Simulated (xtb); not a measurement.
## Frequency calculation, with input and output: C$_{2}$H$_{7}$GaSi

The run: frequency calculation of C$_{2}$H$_{7}$GaSi, SMILES [GaH2][CH]1C[SiH2]1. Method and program: GFN1-xTB (xtb 6.7.1).

The geometry was optimised with GFN1-xTB.

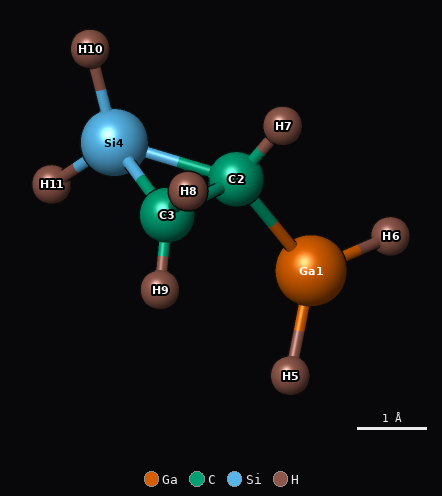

*The input geometry (ball-and-stick view, seen at a tilt; atoms are numbered from 1 in the order of the input). Sticks mark near contacts.*

Bond lengths as drawn: C–C 1.64 Å, C–Ga 2.01 Å, C–H 1.09 to 1.10 Å, C–Si 1.85 to 1.86 Å, Ga–H 1.56 Å and H–Si 1.44 to 1.45 Å.

Input (start.xyz):
```
11

Ga    -1.110138     1.670488    -0.501990
C      0.220192     0.409721     0.324922
C      0.920507    -0.762777    -0.590855
Si     0.072493    -1.336402     0.947471
H     -1.737141     1.388216    -1.902836
H     -1.559840     2.946127     0.279416
H      1.003255     0.998026     0.832664
H      1.998010    -0.622473    -0.699530
H      0.480532    -0.852147    -1.589789
H      0.876177    -1.758789     2.070238
H     -1.164056    -2.079989     0.830278
```

File xtb.inp:
```
$hess
   sccacc=10
$end
```

Launched with:
```bash
xtb --gfn1 --hess --input xtb.inp -P 1 -- start.xyz > out.txt 2> xtb.err
```

Output:
```
* xtb version 6.7.1
   ID    Z sym.   atoms
    1   31 Ga     1
    2    6 C      2, 3
    3   14 Si     4
    4    1 H      5-11

           -------------------------------------------------
          |                Calculation Setup                |
           -------------------------------------------------

          program call               : xtb --gfn1 --hess --input xtb.inp -P 1 -- start.xyz
          coordinate file            : start.xyz
          omp threads                :                     1

########################################################################
[WARNING] Please study the warnings concerning your input carefully
-1- prog_main_parseArguments: The use of '--gfn1' is discouraged, please use '--gfn 1' next time
########################################################################

           -------------------------------------------------
          |                 G F N 1 - x T B                 |
           -------------------------------------------------

      * Hamiltonian:
        H0-scaling (s, p, d)           1.850000    2.250000    2.000000
        zeta-weighting                 0.000000
      * Dispersion:
        s8                             2.400000
        a1                             0.630000
        a2                             5.000000
        s9                             0.000000
      * Repulsion:
        kExp                           1.500000
        rExp                           1.000000
      * Coulomb:
        alpha                          2.000000
        third order                    atomic
        anisotropic                    false
      * Halogen bond correction:
        rad-scale                      1.300000
        damping                        0.440000

          ...................................................
          :                      SETUP                      :
          :.................................................:
          :  # basis functions                  42          :
          :  # atomic orbitals                  40          :
          :  # shells                           24          :
          :  # electrons                        22          :
          :  # halogen bonds                     0          :
          :  max. iterations                   250          :
          :  Hamiltonian                  GFN1-xTB          :
          :  restarted?                      false          :
          :  GBSA solvation                  false          :
          :  PC potential                    false          :
          :  electronic temp.          300.0000000     K    :
          :  accuracy                    1.0000000          :
          :  -> integral cutoff          0.2500000E+02      :
          :  -> integral neglect         0.1000000E-07      :
          :  -> SCF convergence          0.1000000E-05 Eh   :
          :  -> wf. convergence          0.2000000E-04 e    :
          :  Broyden damping             0.4000000          :
          :  net charge                          0          :
          :  unpaired electrons                  0          :
          ...................................................

 iter      E             dE          RMSdq      gap      omega  full diag
   1    -11.1983234 -0.111983E+02  0.719E+00    4.38       0.0  T
   2    -11.2180688 -0.197454E-01  0.440E+00    4.50       1.0  T
   3    -11.2171135  0.955283E-03  0.558E-01    4.31       1.0  T
   4    -11.2194047 -0.229119E-02  0.172E-01    4.46       1.0  T
   5    -11.2195463 -0.141576E-03  0.212E-02    4.43       1.4  T
   6    -11.2195504 -0.411098E-05  0.617E-03    4.43       4.9  T
   7    -11.2195504 -0.365731E-07  0.186E-03    4.43      16.2  T
   8    -11.2195504 -0.831107E-08  0.299E-04    4.43     100.8  T
   9    -11.2195504 -0.227889E-09  0.610E-05    4.43     494.6  T
  10    -11.2195504  0.992983E-12  0.324E-05    4.43     929.3  T

   *** convergence criteria satisfied after 10 iterations ***

         #    Occupation            Energy/Eh            Energy/eV
      -------------------------------------------------------------
         1        2.0000           -0.6427090             -17.4890
       ...           ...                  ...                  ...
         5        2.0000           -0.5152838             -14.0216
         6        2.0000           -0.4896245             -13.3234
         7        2.0000           -0.4707133             -12.8088
         8        2.0000           -0.4504239             -12.2567
         9        2.0000           -0.4331108             -11.7855
        10        2.0000           -0.4255485             -11.5798
        11        2.0000           -0.3875997             -10.5471 (HOMO)
        12                         -0.2247200              -6.1149 (LUMO)
        13                         -0.1815478              -4.9402
        14                         -0.1785690              -4.8591
        15                         -0.1592035              -4.3321
        16                         -0.1489504              -4.0531
       ...                                ...                  ...
        40                          1.6124605              43.8773
      -------------------------------------------------------------
                  HL-Gap            0.1628797 Eh            4.4322 eV
             Fermi-level           -0.3061599 Eh           -8.3310 eV

 SCC (total)                   0 d,  0 h,  0 min,  0.012 sec
 SCC setup                      ...        0 min,  0.000 sec (  0.802%)
 Dispersion                     ...        0 min,  0.000 sec (  0.342%)
 classical contributions        ...        0 min,  0.000 sec (  0.149%)
 integral evaluation            ...        0 min,  0.003 sec ( 23.996%)
 iterations                     ...        0 min,  0.003 sec ( 26.758%)
 molecular gradient             ...        0 min,  0.006 sec ( 46.797%)
 printout                       ...        0 min,  0.000 sec (  1.073%)

         :::::::::::::::::::::::::::::::::::::::::::::::::::::
         ::                     SUMMARY                     ::
         :::::::::::::::::::::::::::::::::::::::::::::::::::::
         :: total energy             -11.100745074677 Eh    ::
         :: gradient norm              0.000024614152 Eh/a0 ::
         :: HOMO-LUMO gap              4.432182600501 eV    ::
         ::.................................................::
         :: SCC energy               -11.219550417402 Eh    ::
         :: -> electrostatic           0.008010868830 Eh    ::
         :: repulsion energy           0.122314655628 Eh    ::
         :: dispersion energy         -0.003509312903 Eh    ::
         :: halogen bond corr.         0.000000000000 Eh    ::
         :: add. restraining           0.000000000000 Eh    ::
         :: total charge              -0.000000000000 e     ::
         :::::::::::::::::::::::::::::::::::::::::::::::::::::

           -------------------------------------------------
          |                Numerical Hessian                |
           -------------------------------------------------
step length          :   0.00500
SCC accuracy         :  10.00000
Hessian scale factor :   1.00000
frozen atoms in %    :   0.00000    0
RMS gradient         :   0.00002
estimated CPU  time      0.01 min

writing file <hessian>.

 projected vibrational frequencies (cm⁻¹)
eigval :       -0.00    -0.00    -0.00    -0.00     0.00     0.00
eigval :       95.04   125.68   168.98   375.44   403.28   443.00
eigval :      462.77   540.47   592.36   628.78   649.18   734.57
eigval :      767.05   821.33   839.42   895.30   972.31  1019.49
eigval :     1114.01  1401.26  1868.28  1877.32  2207.09  2237.11
eigval :     2864.10  2955.32  3004.42
           -------------------------------------------------
          |                Property Printout                |
           -------------------------------------------------

    * Orbital Energies and Occupations

         #    Occupation            Energy/Eh            Energy/eV
      -------------------------------------------------------------
         1        2.0000           -0.6427091             -17.4890
         2        2.0000           -0.5849220             -15.9165
         3        2.0000           -0.5734488             -15.6043
         4        2.0000           -0.5471721             -14.8893
         5        2.0000           -0.5152837             -14.0216
         6        2.0000           -0.4896244             -13.3234
         7        2.0000           -0.4707135             -12.8088
         8        2.0000           -0.4504237             -12.2567
         9        2.0000           -0.4331106             -11.7855
        10        2.0000           -0.4255483             -11.5798
        11        2.0000           -0.3875996             -10.5471 (HOMO)
        12                         -0.2247202              -6.1149 (LUMO)
        13                         -0.1815479              -4.9402
        14                         -0.1785690              -4.8591
        15                         -0.1592035              -4.3321
        16                         -0.1489505              -4.0531
        17                         -0.1238846              -3.3711
        18                         -0.1159893              -3.1562
        19                         -0.1008021              -2.7430
        20                         -0.0884021              -2.4055
        21                         -0.0835717              -2.2741
        22                         -0.0646275              -1.7586
       ...                                ...                  ...
        40                          1.6124602              43.8773
      -------------------------------------------------------------
                  HL-Gap            0.1628794 Eh            4.4322 eV
             Fermi-level           -0.3061599 Eh           -8.3310 eV

  Mulliken/CM5 charges         n(s)   n(p)   n(d)
     1Ga    0.35346  0.23234   1.302  1.226  0.118
     2C    -0.21838 -0.22798   1.076  3.142  0.000
     3C    -0.13954 -0.19967   1.024  3.115  0.000
     4Si    0.22840 -0.03946   1.279  1.887  0.605
     5H    -0.12397 -0.06816   1.124  0.000  0.000
     6H    -0.12633 -0.07082   1.126  0.000  0.000
     7H     0.05192  0.11133   0.948  0.000  0.000
     8H     0.03920  0.09399   0.961  0.000  0.000
     9H     0.03957  0.09496   0.960  0.000  0.000
    10H    -0.05211  0.03717   1.052  0.000  0.000
    11H    -0.05223  0.03631   1.052  0.000  0.000

Wiberg/Mayer (AO) data.
largest (>0.10) Wiberg bond orders for each atom

 ---------------------------------------------------------------------------
     #   Z sym  total        # sym  WBO       # sym  WBO       # sym  WBO
 ---------------------------------------------------------------------------
     1  31 Ga   2.852 --     2 C    0.891     5 H    0.871     6 H    0.871
                             4 Si   0.101
     2   6 C    3.910 --     4 Si   1.106     7 H    0.899     1 Ga   0.891
                             3 C    0.856
     3   6 C    3.932 --     4 Si   1.112     8 H    0.946     9 H    0.936
                             2 C    0.856
     4  14 Si   4.291 --     3 C    1.112     2 C    1.106    10 H    0.920
                            11 H    0.912     1 Ga   0.101
     5   1 H    0.987 --     1 Ga   0.871
     6   1 H    0.988 --     1 Ga   0.871
     7   1 H    1.001 --     2 C    0.899
     8   1 H    1.003 --     3 C    0.946
     9   1 H    1.003 --     3 C    0.936
    10   1 H    0.995 --     4 Si   0.920
    11   1 H    0.994 --     4 Si   0.912
 ---------------------------------------------------------------------------

Topologies differ in total number of bonds
Writing topology from bond orders to xtbtopo.mol

 dipole moment from electron density (au)
     X       Y       Z
   0.1938  -0.2214   0.2635  total (Debye):    1.004

           -------------------------------------------------
          |               Frequency Printout                |
           -------------------------------------------------
 projected vibrational frequencies (cm⁻¹)
Molecule has no symmetry elements
It seems to be the C1 point group
eigval :       -0.00    -0.00    -0.00    -0.00     0.00     0.00
eigval :       95.04   125.68   168.98   375.44   403.28   443.00
eigval :      462.77   540.47   592.36   628.78   649.18   734.57
eigval :      767.05   821.33   839.42   895.30   972.31  1019.49
eigval :     1114.01  1401.26  1868.28  1877.32  2207.09  2237.11
eigval :     2864.10  2955.32  3004.42
 reduced masses (amu)
   1: 19.49   2: 30.76   3: 47.01   4: 50.56   5: 49.99   6: 26.29   7: 19.37   8:  6.62
   9: 15.27  10: 18.86  11:  2.87  12:  3.49  13:  7.14  14:  8.94  15:  4.22  16: 14.11
  17:  4.69  18:  4.33  19:  8.66  20:  4.11  21:  1.85  22:  2.10  23: 13.14  24:  4.19
  25:  3.55  26:  2.21  27:  1.72  28:  1.96  29:  1.87  30:  1.87  31:  1.81  32:  1.69
  33:  1.91
 IR intensities (km·mol⁻¹)
   1:  0.18   2:  0.04   3:  0.05   4:  0.05   5:  0.01   6:  0.07   7:  0.10   8:  0.76
   9:  1.07  10: 27.53  11: 52.77  12: 24.60  13:174.65  14:282.97  15:356.78  16:124.10
  17:106.58  18:470.36  19: 76.00  20:240.73  21:222.59  22: 35.13  23:217.87  24: 16.37
  25: 16.38  26: 15.36  27:653.40  28:661.00  29:275.45  30:264.65  31: 31.17  32: 19.63
  33: 22.10
 Raman intensities (Ä⁴*amu⁻¹)
   1:  0.00   2:  0.00   3:  0.00   4:  0.00   5:  0.00   6:  0.00   7:  0.00   8:  0.00
   9:  0.00  10:  0.00  11:  0.00  12:  0.00  13:  0.00  14:  0.00  15:  0.00  16:  0.00
  17:  0.00  18:  0.00  19:  0.00  20:  0.00  21:  0.00  22:  0.00  23:  0.00  24:  0.00
  25:  0.00  26:  0.00  27:  0.00  28:  0.00  29:  0.00  30:  0.00  31:  0.00  32:  0.00
  33:  0.00
 output can be read by thermo (or use thermo option).
 writing <g98.out> molden fake output.
 recommended (thermochemical) frequency scaling factor: 1.0
           -------------------------------------------------
          |             Thermodynamic Functions             |
           -------------------------------------------------

c1  symmetry found (for desy threshold:  0.10E+00) used in thermo

          ...................................................
          :                      SETUP                      :
          :.................................................:
          :  # frequencies                          27      :
          :  # imaginary freq.                       0      :
          :  linear?                             false      :
          :  only rotor calc.                    false      :
          :  symmetry                               c1      :
          :  rotational number                       1      :
          :  scaling factor                  1.0000000      :
          :  rotor cutoff                   50.0000000 cm⁻¹ :
          :  imag. cutoff                  -20.0000000 cm⁻¹ :
          :.................................................:

    mode    ω/cm⁻¹     T·S(HO)/kcal·mol⁻¹    T·S(FR)/kcal·mol⁻¹   T·S(vib)
   ------------------------------------------------------------------------
       1     95.04    -1.05952 ( 92.88%)    -0.86608 (  7.12%)    -1.04575
       2    125.68    -0.89777 ( 97.56%)    -0.78334 (  2.44%)    -0.89497
       3    168.98    -0.72952 ( 99.24%)    -0.69568 (  0.76%)    -0.72926
   ------------------------------------------------------------------------

   temp. (K)  partition function   enthalpy   heat capacity  entropy
                                   cal/mol     cal/K/mol   cal/K/mol   J/K/mol
 298.15  VIB   27.1                 2721.231     19.837     15.630
         ROT  0.187E+06              888.752      2.981     27.106
         INT  0.507E+07             3609.984     22.818     42.735
         TR   0.142E+28             1481.254      4.968     40.456
         TOT                        5091.2377    27.7860    83.1911   348.0715

       T/K    H(0)-H(T)+PV         H(T)/Eh          T*S/Eh         G(T)/Eh
   ------------------------------------------------------------------------
    298.15    0.811340E-02    0.766028E-01    0.395268E-01    0.370760E-01
   ------------------------------------------------------------------------

         :::::::::::::::::::::::::::::::::::::::::::::::::::::
         ::                  THERMODYNAMIC                  ::
         :::::::::::::::::::::::::::::::::::::::::::::::::::::
         :: total free energy         -11.063669029921 Eh   ::
         ::.................................................::
         :: total energy              -11.100745074686 Eh   ::
         :: zero point energy           0.068489414878 Eh   ::
         :: G(RRHO) w/o ZPVE           -0.031413370114 Eh   ::
         :: G(RRHO) contrib.            0.037076044764 Eh   ::
         :::::::::::::::::::::::::::::::::::::::::::::::::::::

           -------------------------------------------------
          | TOTAL ENERGY              -11.100745074686 Eh   |
          | TOTAL ENTHALPY            -11.024142256124 Eh   |
          | TOTAL FREE ENERGY         -11.063669029921 Eh   |
          | GRADIENT NORM               0.000024723816 Eh/α |
          | HOMO-LUMO GAP               4.432174117085 eV   |
           -------------------------------------------------

------------------------------------------------------------------------
------------------------------------------------------------------------
 total:
 *  cpu-time:     0 d,  0 h,  0 min,  0.640 sec
 * ratio c/w:     0.994 speedup
 SCF:
 *  cpu-time:     0 d,  0 h,  0 min,  0.012 sec
 * ratio c/w:     0.994 speedup
 analytical hessian:
 *  cpu-time:     0 d,  0 h,  0 min,  0.618 sec
 * ratio c/w:     0.994 speedup
```

File vibspectrum:
```
$vibrational spectrum
#  mode     symmetry     wave number   IR intensity    selection rules
#                         cm**(-1)      (km*mol⁻¹)        IR
     1                      -0.00         0.00000          -
     2                      -0.00         0.00000          -
     3                      -0.00         0.00000          -
     4                      -0.00         0.00000          -
     5                       0.00         0.00000          -
     6                       0.00         0.00000          -
     7        a             95.04         0.10382         YES
     8        a            125.68         0.75529         YES
     9        a            168.98         1.06653         YES
    10        a            375.44        27.52821         YES
    11        a            403.28        52.77312         YES
    12        a            443.00        24.60009         YES
    13        a            462.77       174.65232         YES
    14        a            540.47       282.97141         YES
    15        a            592.36       356.77935         YES
    16        a            628.78       124.09901         YES
    17        a            649.18       106.58011         YES
    18        a            734.57       470.35910         YES
    19        a            767.05        75.99754         YES
    20        a            821.33       240.72626         YES
    21        a            839.42       222.58761         YES
    22        a            895.30        35.12678         YES
    23        a            972.31       217.86545         YES
    24        a           1019.49        16.36862         YES
    25        a           1114.01        16.38299         YES
    26        a           1401.26        15.35967         YES
    27        a           1868.28       653.39699         YES
    28        a           1877.32       661.00111         YES
    29        a           2207.09       275.44962         YES
    30        a           2237.11       264.64659         YES
    31        a           2864.10        31.17238         YES
    32        a           2955.32        19.63041         YES
    33        a           3004.42        22.10090         YES
$end
```

Standard error:
```
normal termination of xtb
```

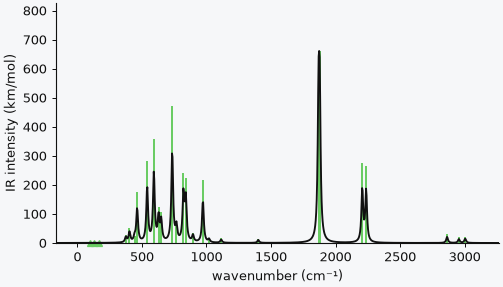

*Harmonic infrared spectrum, unscaled: sticks (degenerate modes added up, dark ones marked on the axis) with a Lorentzian envelope of 16 cm⁻¹ full width, scaled to the tallest stick.*

27 modes from 95 to 3004 cm⁻¹, none imaginary. The strongest line is at 1877 cm⁻¹ (661 km/mol).

Summary:

| quantity | value |
| --- | --- |
| outcome | converged |
| electrons treated | 22 |
| total energy | −11.100745 hartree |
| dispersion energy | −0.003509 hartree |
| basis functions | 42 |
| HOMO | −10.55 eV |
| LUMO | −6.11 eV |
| zero-point energy | 0.068489 hartree |
| dipole moment | 1.00 D |
| wavenumbers, lowest and highest | 95 and 3004 cm⁻¹ |
| hardware | 1 thread of Intel Xeon @ 2.70GHz, 189 GiB of memory available, shared host |
| wall time | 0.67 s |
| peak memory | 0.071 GiB |

Notes:

Settings chosen away from the usual ones: method = gfn1-xtb; task = frequencies; x = {"hess_scc_accuracy": 10}; geo = {"prev": "A"}. These settings are looser than, or depart from, a standard set-up, so the numbers are not reference values for this system.
